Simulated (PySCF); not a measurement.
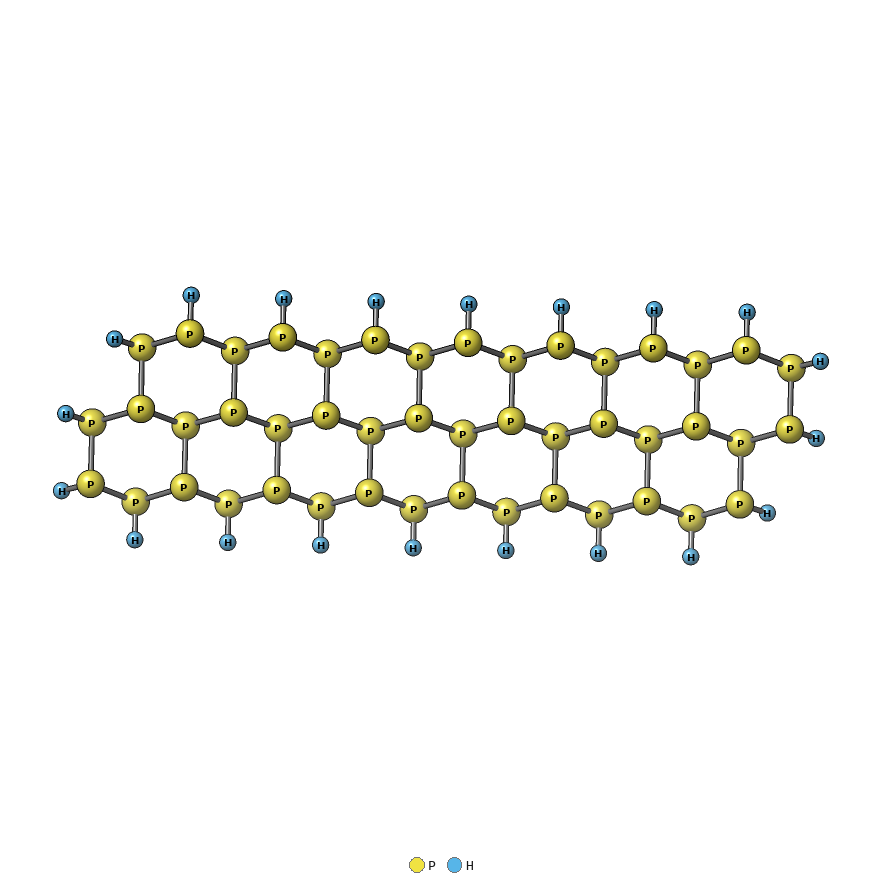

The geometry was computed by an optimisation with GFN2-xTB. No frequency run is at hand to confirm it as a minimum. Properties computed with KT3/pcSseg-1, gas phase (PySCF 2.14.0).

Computed properties:

The species is P₄₆H₂₀.
- dipole moment: 0.00 D
- HOMO energy (Kohn–Sham orbital): −5.56 eV
- LUMO energy (Kohn–Sham orbital): −3.23 eV
- HOMO–LUMO gap: 2.33 eV

The geometry is semi-empirical. Around P such bond lengths and angles can be off by a tenth of an ångström or more and by several degrees, and values that hang on the shape move with them.

The KT3/pcSseg-1 NMR shielding run behind this (66 atoms in its input) took 1.7 min on 8 threads of Arm Neoverse N1, with a peak memory of 3.7 GiB. The host was shared with other jobs.
